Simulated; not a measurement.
# Tellurium, beta-Sn type under r²SCAN: from relaxation to bulk modulus, part 2 of 2

The plan for tellurium in the beta-Sn type structure: relax it, solve it on a dense k-mesh, switch on spin-orbit coupling, then scale the cell to 7 volumes from 88 to 112 % of the relaxed one and try a fit of the equation of state. The k-meshes are 11×11×8 for the relaxation; 20×20×10 for the dense run; 12×12×6 for spin-orbit coupling; 14×14×7 for the volumes.

DFT, r2SCAN, plane waves (500 eV) with PAW, scalar-relativistic. Earlier steps stand in the parts before.

## 3. Single point on a dense mesh

input.yaml reads:

```yaml
crystal:
  lattice:
    - [-3.2652696522, 2.8803976595, 1.5593028391]
    - [2.8803976595, -3.2652696522, 1.5593028391]
    - [4.0902261655, 4.0902261655, -2.2641965986]
  atoms:
    - { symbol: Te, position: [0.0561871394, 0.9438128606, 0.0] }
    - { symbol: Te, position: [0.6938128606, 0.3061871394, 0.5] }
hamiltonian:
  xc: r2scan
  pseudopotentials:
    kind: paw
    paw:
      Te: "pseudopotentials/Te.paw"
basis:
  ecutwfc: 500
  fft_grid_basis: typed
kpoints:
  mp_grid: { grid: [20, 20, 10], shift: [0, 0, 0] }
magnetization:
  spin_polarized: false
scf:
  occupations: { method: fermi_dirac, width: 0.1 }
```

Launch:

```
$ dft run input.yaml --threads 1 --pin off --max-ram 3584MiB --backend cpu --events-out ev --progress --plain --runs-dir out
```

The log of the run, shortened:

```text
[...]
Pseudopotentials: kind: paw
Pseudopotential: Te, paw, valence charge 16, recommended cutoff 500 eV (meta_gga), <dir>
Functional definition: r2SCAN
[...]
Crystal: 2 atoms, lattice volume = 73.037 Å³
Basis set: ecut = 500 eV, 1871 PW (Γ), exchange–correlation on 144×144×192 points (64 copies of the dense FFT grid, shifted against one another)
[...]
SCF iter   7: F=-13989.416969 eV  HF=-13989.416969 eV  |F-HF|=1.38e-10  |Δ(HF+E_count)|=   2.58e-7  Δρ=5.43e-6  dr2=3.46e-8  dr2_τ=7.85e-10  ethr=3.13e-10  ⟨swp⟩=3.0  Hψ=48477  notcnv=0
[...]
SCF converged after 7 iterations
Free energy (F): -13989.416969 eV
[...]
E sigma→0 (E₀):  -13989.402998 eV
Entropy (-TS):   -0.027943 eV (-13.971 meV/atom)
Fermi energy:    7.510668 eV
[...]
```

It took 2.9 min on 1 thread of Intel Xeon Platinum 8259CL at 2.50GHz (Skylake/Cascade Lake), shared host; peak memory 1.9 GiB.

## 4. Spin-orbit coupling switched on

Changes to input.yaml since step 3:

```diff
@@ -11,3 +11,3 @@
   pseudopotentials:
-    kind: paw
+    kind: paw_fr
     paw:
@@ -18,5 +18,6 @@
 kpoints:
-  mp_grid: { grid: [20, 20, 10], shift: [0, 0, 0] }
+  mp_grid: { grid: [12, 12, 6], shift: [0, 0, 0] }
 magnetization:
-  spin_polarized: false
+  noncollinear: true
+  spin_orbit: true
 scf:
```

Launch:

```
$ dft run input.yaml --threads 1 --pin off --max-ram 3584MiB --backend cpu --events-out ev --progress --plain --runs-dir out
```

The log of the run, shortened:

```text
[...]
Pseudopotentials: kind: paw_fr
Pseudopotential: Te, paw_fr, valence charge 16, recommended cutoff 500 eV (meta_gga), <dir>
[... 1 set-up line as earlier in the session ...]
[...]
non-collinear run that drives no moment, with spin-orbit: no starting moment large enough to seed its density (crystal.atoms[].spin), no starting occupations that ask for one, no magnetisation constraint and no magnetic field, so the semilocal B_xc is pinned to zero
[...]
SCF converged after 8 iterations
Magnetization: |M| = 0.0000 μB,  M = (+0.0000, +0.0000, +0.0000) μB
Absolute magnetization: 0.0000 μB (∫|m|)
  site 0: m = (+0.0000, +0.0000, +0.0000) μB, |m| = 0.0000 μB  (R = 1.20 Å)
  site 1: m = (+0.0000, +0.0000, +0.0000) μB, |m| = 0.0000 μB  (R = 1.20 Å)
Free energy (F): -13966.646810 eV
[...]
E sigma→0 (E₀):  -13966.629178 eV
Entropy (-TS):   -0.035263 eV (-17.632 meV/atom)
Fermi energy:    7.476595 eV
[...]
```

Wall time 3.9 min (1 thread of Intel Xeon Platinum 8259CL at 2.50GHz (Skylake/Cascade Lake), shared host); peak memory 1.7 GiB.

With and without spin-orbit coupling:

```
                          scalar-relativistic      with spin-orbit coupling
         k-mesh                      20×20×10                       12×12×6
gap on the mesh  none (levels filled in part)  none (levels filled in part)
```

The meshes differ, so small differences between the columns need not come from spin-orbit coupling.

## 5. At 88 % of the relaxed volume

input.yaml reads:

```yaml
crystal:
  lattice:
    - [-3.1290555701, 2.7602389084, 1.4942549172]
    - [2.7602389084, -3.1290555701, 1.4942549172]
    - [3.9195981739, 3.9195981739, -2.1697433086]
  atoms:
    - { symbol: Te, position: [0.0561871394, 0.9438128606, 0.0] }
    - { symbol: Te, position: [0.6938128606, 0.3061871394, 0.5] }
hamiltonian:
  xc: r2scan
  pseudopotentials:
    kind: paw
    paw:
      Te: "pseudopotentials/Te.paw"
basis:
  ecutwfc: 500
  fft_grid_basis: typed
kpoints:
  mp_grid: { grid: [14, 14, 7], shift: [0, 0, 0] }
magnetization:
  spin_polarized: false
scf:
  occupations: { method: fermi_dirac, width: 0.1 }
  lower_state_search: "off"
output:
  stress: true
```

Launch:

```
$ dft run input.yaml --threads 1 --pin off --max-ram 3584MiB --backend cpu --events-out ev --progress --plain --runs-dir out
```

The log of the run, shortened:

```text
[...]
[... 3 set-up lines as earlier in the session ...]
[...]
Crystal: 2 atoms, lattice volume = 64.273 Å³
Basis set: ecut = 500 eV, 1641 PW (Γ), exchange–correlation on 144×144×180 points (64 copies of the dense FFT grid, shifted against one another)
[...]
SCF converged after 7 iterations
Free energy (F): -13989.231228 eV
[...]
E sigma→0 (E₀):  -13989.218007 eV
Entropy (-TS):   -0.026443 eV (-13.221 meV/atom)
Fermi energy:    9.485608 eV
[...]
--- Stress (GPa, compression-positive) ---
        6.862166       4.316277       0.323030
        4.316277       6.862166       0.323030
        0.323030       0.323030       8.359075
  P = ⅓ Tr σ = 7.3611 GPa (73.611 kbar)
```

Run time: 69 s. Hardware: 1 thread of Intel Xeon Platinum 8259CL at 2.50GHz (Skylake/Cascade Lake), shared host; peak memory 1.1 GiB.

## 6. At 92 % of the relaxed volume

Changes to input.yaml since step 5:

```diff
@@ -2,5 +2,5 @@
   lattice:
-    - [-3.1290555701, 2.7602389084, 1.4942549172]
-    - [2.7602389084, -3.1290555701, 1.4942549172]
-    - [3.9195981739, 3.9195981739, -2.1697433086]
+    - [-3.1757647784, 2.8014425787, 1.516560518]
+    - [2.8014425787, -3.1757647784, 1.516560518]
+    - [3.9781082653, 3.9781082653, -2.2021323122]
   atoms:
```

Launch:

```
$ dft run input.yaml --threads 1 --pin off --max-ram 3584MiB --backend cpu --events-out ev --progress --plain --runs-dir out
```

The log of the run, shortened:

```text
[...]
[... 3 set-up lines as earlier in the session ...]
[...]
Crystal: 2 atoms, lattice volume = 67.194 Å³
Basis set: ecut = 500 eV, 1717 PW (Γ), exchange–correlation on 144×144×180 points (64 copies of the dense FFT grid, shifted against one another)
[...]
SCF converged after 7 iterations
Free energy (F): -13989.337011 eV
[...]
E sigma→0 (E₀):  -13989.322860 eV
Entropy (-TS):   -0.028301 eV (-14.150 meV/atom)
Fermi energy:    8.777673 eV
[...]
--- Stress (GPa, compression-positive) ---
        4.063940       2.631709       0.219774
        2.631709       4.063940       0.219774
        0.219774       0.219774       4.933486
  P = ⅓ Tr σ = 4.3538 GPa (43.538 kbar)
```

Wall time 80 s (1 thread of Intel Xeon Platinum 8259CL at 2.50GHz (Skylake/Cascade Lake), shared host); peak memory 1.1 GiB.

## 7. At 96 % of the relaxed volume

Changes to input.yaml since step 6:

```diff
@@ -2,5 +2,5 @@
   lattice:
-    - [-3.1757647784, 2.8014425787, 1.516560518]
-    - [2.8014425787, -3.1757647784, 1.516560518]
-    - [3.9781082653, 3.9781082653, -2.2021323122]
+    - [-3.2211389769, 2.8414685947, 1.5382285957]
+    - [2.8414685947, -3.2211389769, 1.5382285957]
+    - [4.0349460625, 4.0349460625, -2.2335955961]
   atoms:
```

Launch:

```
$ dft run input.yaml --threads 1 --pin off --max-ram 3584MiB --backend cpu --events-out ev --progress --plain --runs-dir out
```

The log of the run, shortened:

```text
[...]
[... 3 set-up lines as earlier in the session ...]
[...]
Crystal: 2 atoms, lattice volume = 70.116 Å³
Basis set: ecut = 500 eV, 1797 PW (Γ), exchange–correlation on 144×144×180 points (64 copies of the dense FFT grid, shifted against one another)
[...]
SCF converged after 7 iterations
Free energy (F): -13989.393677 eV
[...]
E sigma→0 (E₀):  -13989.378623 eV
Entropy (-TS):   -0.030108 eV (-15.054 meV/atom)
Fermi energy:    8.127881 eV
[...]
--- Stress (GPa, compression-positive) ---
        1.822679       1.271667       0.138654
        1.271667       1.822679       0.138654
        0.138654       0.138654       2.207422
  P = ⅓ Tr σ = 1.9509 GPa (19.509 kbar)
```

Wall time 87 s (1 thread of Intel Xeon Platinum 8259CL at 2.50GHz (Skylake/Cascade Lake), shared host); peak memory 1.1 GiB.

## 8. At 100 % of the relaxed volume

Changes to input.yaml since step 7:

```diff
@@ -2,5 +2,5 @@
   lattice:
-    - [-3.2211389769, 2.8414685947, 1.5382285957]
-    - [2.8414685947, -3.2211389769, 1.5382285957]
-    - [4.0349460625, 4.0349460625, -2.2335955961]
+    - [-3.2652696522, 2.8803976595, 1.5593028391]
+    - [2.8803976595, -3.2652696522, 1.5593028391]
+    - [4.0902261655, 4.0902261655, -2.2641965986]
   atoms:
@@ -26 +26,5 @@
   stress: true
+  write_density: true
+  write_potential: true
+  elf: true
+  volumetric_format: npy
```

Launch:

```
$ dft run input.yaml --threads 1 --pin off --max-ram 3584MiB --backend cpu --events-out ev --progress --plain --runs-dir out
```

The log of the run, shortened:

```text
[...]
[... 3 set-up lines as earlier in the session ...]
[...]
Crystal: 2 atoms, lattice volume = 73.037 Å³
Basis set: ecut = 500 eV, 1871 PW (Γ), exchange–correlation on 144×144×192 points (64 copies of the dense FFT grid, shifted against one another)
[...]
--- Stress (GPa, compression-positive) ---
        0.025911       0.173269       0.071405
        0.173269       0.025911       0.071405
        0.071405       0.071405       0.037929
  P = ⅓ Tr σ = 0.0299 GPa (0.299 kbar)
--- Band table (eV; the first three rows and the last of 372) ---
  k-point 0: bands = ["-30.7285", "-30.6644", "-30.6396", "-30.6233", "-30.5539", "-30.4985", "-30.4545", "-30.4515", "-30.4499", "-30.4415", "-6.4360", "-3.0353", "1.7189", "5.4901", "5.9046", "9.5430", "9.8259", "11.7502", "12.8938", "13.2740"]
[...]
```

Run time: 1.9 min. Hardware: 1 thread of Intel Xeon Platinum 8259CL at 2.50GHz (Skylake/Cascade Lake), shared host; peak memory 1.2 GiB.

The maps below are laid out on this run's own conventional cell (a, b, c = 3.166, 8.691, 5.309 Å).

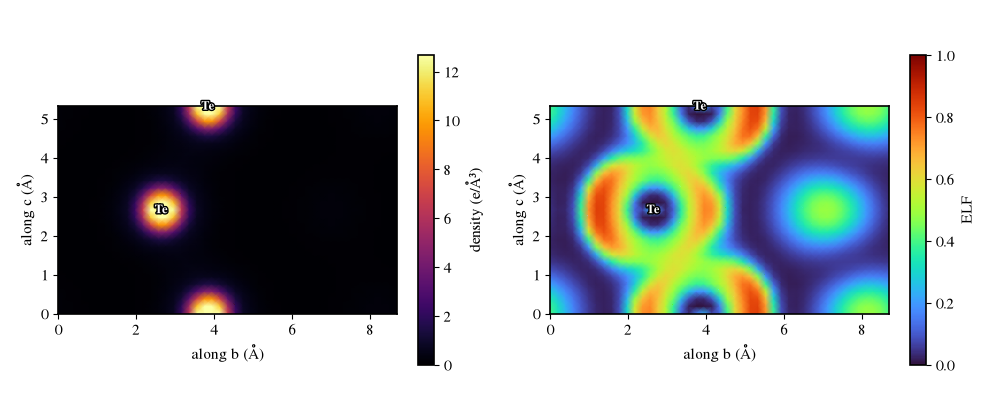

Density (left) and ELF (right) in a lattice plane of the grid's cell (edges 8.69 and 5.31 Å, at 0.500 of the third edge), which holds Te. Only atoms in the plane are labelled; the density scale stops at 12.67 e/Å³. Both are smooth fields of the valence electrons: close to the nuclei they are not physical.

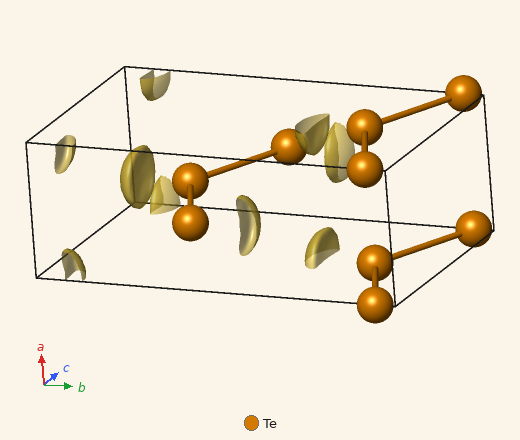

Surface of ELF = 0.79, drawn in one cell.

Maxima of ELF outside the ion cores: 0.85 beside Te, off the lines to its neighbours, 1.5 Å from Te.

## 9. At 104 % of the relaxed volume

Changes to input.yaml since step 8:

```diff
@@ -2,5 +2,5 @@
   lattice:
-    - [-3.2652696522, 2.8803976595, 1.5593028391]
-    - [2.8803976595, -3.2652696522, 1.5593028391]
-    - [4.0902261655, 4.0902261655, -2.2641965986]
+    - [-3.3082386542, 2.9183019755, 1.5798223348]
+    - [2.9183019755, -3.3082386542, 1.5798223348]
+    - [4.1440511033, 4.1440511033, -2.293992076]
   atoms:
```

Launch:

```
$ dft run input.yaml --threads 1 --pin off --max-ram 3584MiB --backend cpu --events-out ev --progress --plain --runs-dir out
```

The log of the run, shortened:

```text
[...]
[... 3 set-up lines as earlier in the session ...]
[...]
Crystal: 2 atoms, lattice volume = 75.959 Å³
Basis set: ecut = 500 eV, 1919 PW (Γ), exchange–correlation on 144×144×192 points (64 copies of the dense FFT grid, shifted against one another)
[...]
--- Stress (GPa, compression-positive) ---
       -1.413252      -0.713435       0.013863
       -0.713435      -1.413252       0.013863
        0.013863       0.013863      -1.687902
  P = ⅓ Tr σ = -1.5048 GPa (-15.048 kbar)
--- Band table (eV; the first three rows and the last of 372) ---
  k-point 0: bands = ["-31.2050", "-31.1497", "-31.1269", "-31.1141", "-31.0373", "-30.9888", "-30.9444", "-30.9404", "-30.9378", "-30.9290", "-6.7034", "-3.5183", "1.4261", "5.0526", "5.4585", "8.8888", "9.2046", "10.9536", "12.3285", "12.7601"]
[...]
```

Run time: 2.1 min. Hardware: 1 thread of Intel Xeon Platinum 8259CL at 2.50GHz (Skylake/Cascade Lake), shared host; peak memory 1.2 GiB.

## 10. At 108 % of the relaxed volume

Changes to input.yaml since step 9:

```diff
@@ -2,5 +2,5 @@
   lattice:
-    - [-3.3082386542, 2.9183019755, 1.5798223348]
-    - [2.9183019755, -3.3082386542, 1.5798223348]
-    - [4.1440511033, 4.1440511033, -2.293992076]
+    - [-3.3501195388, 2.9552464288, 1.599822209]
+    - [2.9552464288, -3.3501195388, 1.599822209]
+    - [4.1965130157, 4.1965130157, -2.3230330333]
   atoms:
@@ -26,5 +26 @@
   stress: true
-  write_density: true
-  write_potential: true
-  elf: true
-  volumetric_format: npy
```

Launch:

```
$ dft run input.yaml --threads 1 --pin off --max-ram 3584MiB --backend cpu --events-out ev --progress --plain --runs-dir out
```

The log of the run, shortened:

```text
[...]
[... 3 set-up lines as earlier in the session ...]
[...]
Crystal: 2 atoms, lattice volume = 78.880 Å³
Basis set: ecut = 500 eV, 1999 PW (Γ), exchange–correlation on 144×144×192 points (64 copies of the dense FFT grid, shifted against one another)
[...]
SCF converged after 6 iterations
Free energy (F): -13989.358088 eV
[...]
E sigma→0 (E₀):  -13989.340284 eV
Entropy (-TS):   -0.035608 eV (-17.804 meV/atom)
Fermi energy:    6.466740 eV
[...]
--- Stress (GPa, compression-positive) ---
       -2.564004      -1.427889      -0.035804
       -1.427889      -2.564004      -0.035804
       -0.035804      -0.035804      -3.058420
  P = ⅓ Tr σ = -2.7288 GPa (-27.288 kbar)
```

It took 75 s on 1 thread of Intel Xeon Platinum 8259CL at 2.50GHz (Skylake/Cascade Lake), shared host; peak memory 1.2 GiB.

## 11. At 112 % of the relaxed volume

Changes to input.yaml since step 10:

```diff
@@ -2,5 +2,5 @@
   lattice:
-    - [-3.3501195388, 2.9552464288, 1.599822209]
-    - [2.9552464288, -3.3501195388, 1.599822209]
-    - [4.1965130157, 4.1965130157, -2.3230330333]
+    - [-3.390978682, 2.9912895716, 1.619334159]
+    - [2.9912895716, -3.390978682, 1.619334159]
+    - [4.2476950479, 4.2476950479, -2.3513654968]
   atoms:
@@ -26 +26,5 @@
   stress: true
+  write_density: true
+  write_potential: true
+  elf: true
+  volumetric_format: npy
```

Launch:

```
$ dft run input.yaml --threads 1 --pin off --max-ram 3584MiB --backend cpu --events-out ev --progress --plain --runs-dir out
```

The log of the run, shortened:

```text
[...]
[... 3 set-up lines as earlier in the session ...]
[...]
Crystal: 2 atoms, lattice volume = 81.802 Å³
Basis set: ecut = 500 eV, 2061 PW (Γ), exchange–correlation on 144×144×192 points (64 copies of the dense FFT grid, shifted against one another)
[...]
--- Stress (GPa, compression-positive) ---
       -3.480722      -2.002079      -0.078527
       -2.002079      -3.480722      -0.078527
       -0.078527      -0.078527      -4.142208
  P = ⅓ Tr σ = -3.7012 GPa (-37.012 kbar)
--- Band table (eV; the first three rows and the last of 372) ---
  k-point 0: bands = ["-32.0637", "-32.0221", "-32.0029", "-31.9951", "-31.9076", "-31.8699", "-31.8244", "-31.8212", "-31.8124", "-31.8055", "-7.1910", "-4.3874", "0.9055", "4.2658", "4.6551", "7.7167", "8.0820", "9.5339", "11.3071", "11.8434"]
[...]
```

Wall time 2.4 min (1 thread of Intel Xeon Platinum 8259CL at 2.50GHz (Skylake/Cascade Lake), shared host); peak memory 1.2 GiB.

## 12. The equation of state

The cell was scaled evenly, with its shape and the fractional positions fixed.

```
V (Å³/atom)  E − E₀ (meV/atom)  P from the stress (GPa)  P from the fit (GPa)
     32.136               88.6                     7.36                  7.32
     33.597               36.1                     4.35                  4.30
     35.058                8.2                     1.95                  1.90
     36.519                0.0                     0.03                 -0.02
     37.979                7.4                    -1.50                 -1.55
     39.440               27.4                    -2.73                 -2.78
     40.901               57.4                    -3.70                 -3.76
```

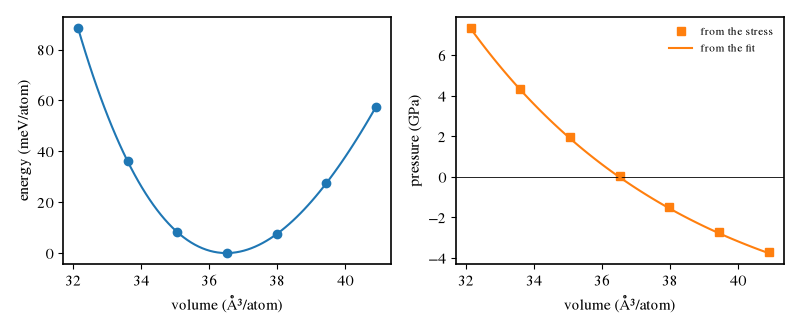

Energy and pressure against volume; the lines are the Birch-Murnaghan fit.

A third-order Birch-Murnaghan fit gives V₀ = 36.503 Å³/atom, B₀ = 43 GPa and B₀′ = 4.6; it misses no point by more than 0.02 meV/atom.

The fit is made to E(σ → 0), while the stress belongs to the free energy F; that is one source of the offset between the two pressures.

## 13. Summary of results

What follows sums up all 2 parts.

| quantity | value |
| --- | --- |
| space group (spins left aside) | C2/c (No. 15) |
| conventional cell | a = 3.166 Å, b = 8.691 Å, c = 5.309 Å, β = 90.64° |
| volume | 36.519 Å³/atom |
| shortest distance | 2.912 Å |
| gap on the mesh | none (levels filled in part) |
| relative to trigonal tellurium | +121 meV/atom |
| V₀, B₀, B₀′ | 36.503 Å³/atom, 43 GPa, 4.6 |

**Reading.** From the guessed start the volume grew by 20.6 % in 26 steps. The cell has left its prototype: it ends as C2/c. What follows belongs to that structure, not to the type named at the start. The mesh has less symmetry than the lattice, which may have let the distortion in. Against the reference form of tellurium (trigonal tellurium, computed apart with the same settings) it stands 121 meV/atom higher. Levels at the Fermi energy are filled in part, as in a metal. The total energy of the spin-orbit run lies +11.4 eV/atom from the scalar one, but the two kinds of run don't share a zero of energy: only differences within one kind count. The fitted modulus is 43 GPa; letting shape and positions relax at each volume could only lower it.
